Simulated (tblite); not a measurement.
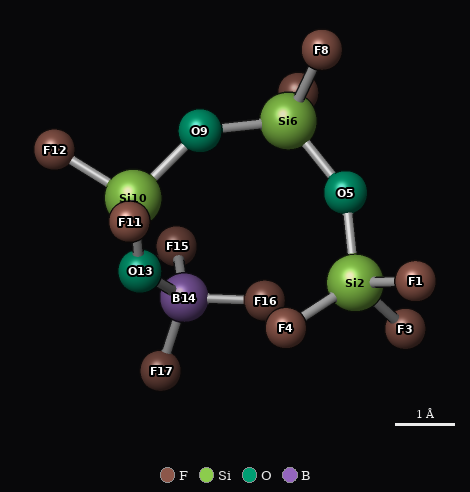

Figure 1. The structure (ball-and-stick view, seen at a tilt; atoms are numbered from 1 in the order of the input). Bond lengths as drawn: B–F 1.37 to 1.42 Å, B–O 1.45 Å, F–Si 1.58 to 1.60 Å and O–Si 1.55 to 1.63 Å.

Frequency calculation, with input and output: BSi₃O₃F₁₀ (charge −1)

The run: frequency calculation of BSi₃O₃F₁₀, charge −1. Method and program: GFN2-xTB harmonic vibrations, gas phase (tblite 0.8.0).

**The input**
```
{"job": {"kind": "ir", "xc": "GFN2-xTB", "basis": "xTB"}, "charge": -1, "multiplicity": 1}
F      2.814004    -2.279191    -0.151719
Si     1.584697    -1.490951     0.506796
F      1.399687    -2.324433     1.834217
F      2.237814    -0.062504     0.633825
O      0.411985    -1.730506    -0.547058
Si    -0.745470    -1.104222    -1.447936
F     -2.152976    -1.630525    -0.946133
F     -0.591202    -1.778318    -2.883777
O     -0.711616     0.458316    -1.689110
Si    -0.304629     1.827154    -0.909050
F      1.122054     2.243090    -1.490390
F     -1.275359     2.908454    -1.571484
O     -0.310742     1.835191     0.644118
B     -0.772302     1.005545     1.744839
F     -2.121615     0.760825     1.642629
F     -0.107241    -0.247394     1.696528
F     -0.477089     1.609469     2.933705
```

The first line tells a small driver script what to run in tblite; the rest is the geometry in Å.

Run on 1 CPU thread, shared host.

Launch command:
```bash
OMP_NUM_THREADS=1 python <driver script> task.json out
```

**Log**
```
mode    cm-1     km/mol
  1     -19.3      0.35
  2      21.1      0.30
  3      28.8      0.28
  4      43.7      0.23
  5      45.4      0.54
  6      66.9      0.99
  7      92.2      4.04
  8     105.3      3.13
  9     125.1     13.08
 10     147.3      2.51
 11     154.6      0.64
 12     177.3      4.63
 13     185.8      1.28
 14     194.2      4.36
 15     206.1      7.40
 16     216.5      0.96
 17     229.6     24.25
 18     250.8     10.06
 19     270.9     21.80
 20     279.7     65.11
 21     288.6     10.18
 22     310.1    135.33
 23     326.8     86.99
 24     330.1    109.37
 25     349.1    119.70
 26     375.9     66.81
 27     417.7     18.19
 28     458.1     26.03
 29     484.4     31.96
 30     568.3     97.94
 31     648.3     56.62
 32     711.0    184.26
 33     802.5    435.77
 34     826.4    160.48
 35     857.4     62.01
 36     876.2    275.26
 37     885.8    185.72
 38     898.6     90.58
 39     927.9    156.01
 40     963.4    482.79
 41     997.9    328.11
 42    1066.3    379.55
 43    1166.6    782.82
 44    1193.7    508.92
 45    1236.2    870.62
```

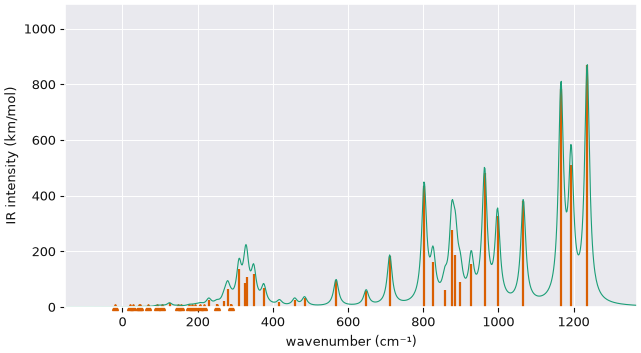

Figure 2. Harmonic infrared spectrum, unscaled: sticks (degenerate modes added up, dark ones marked on the axis) with a Lorentzian envelope of 16 cm⁻¹ full width, scaled to the tallest stick; imaginary modes are drawn at negative wavenumbers. 45 modes from 19i to 1236 cm⁻¹, 1 imaginary beyond 8i (19i cm⁻¹): not a clean minimum; so soft a mode can be a shallow saddle, an incomplete relaxation or noise of the force constants. The strongest line is at 1236 cm⁻¹ (871 km/mol).

**Summary**

| quantity | value |
| --- | --- |
| outcome | converged |
| wall time | 6.4 s |
| peak memory | 0.18 GiB |

Hardware used: one thread of Intel Xeon at 2.5 GHz. The machine was shared with other jobs.
